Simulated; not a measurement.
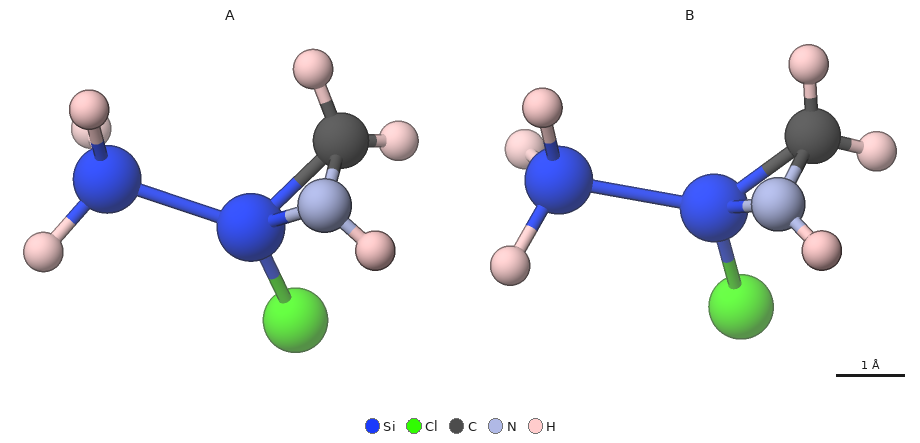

Two geometries of CH6ClNSi2 (coarse preliminary run), drawn at one scale. One is the start of a relaxation, the other its converged end. The picture is a ball-and-stick view, seen at a tilt.

All numbers below come from an electronic-structure code, RKS PBE-D4/def2-SVP. (force threshold 0.03 eV/Å; at most 200 steps)

Q: Which one is relaxed?

A: Structure B is the relaxed one. The start comes from a force field. After 9 geometry steps the energy has fallen by 84.1 kJ/mol. Largest force component: 4.5 eV/Å at the start, 0.024 eV/Å at the end. An H atom moves most after the best rigid fit: 0.54 Å. Largest moves by element: H 0.54 Å, Cl 0.46 Å, Si 0.38 Å, C 0.19 Å, N 0.10 Å. Among the contacts that change: C–N 1.395 → 1.494 Å, Si–Si 2.238 → 2.333 Å, Cl–Si 2.021 → 2.095 Å, H–Si 1.430 → 1.504 Å. Among the angles between lasting bonds that change: Si–N–H 112.2° → 131.0°, Si–Si–C 117.5° → 130.7°, Si–C–H 113.5° → 125.2°. The run took 13 s on 4 threads of Intel Xeon Platinum 8488C (shared host).
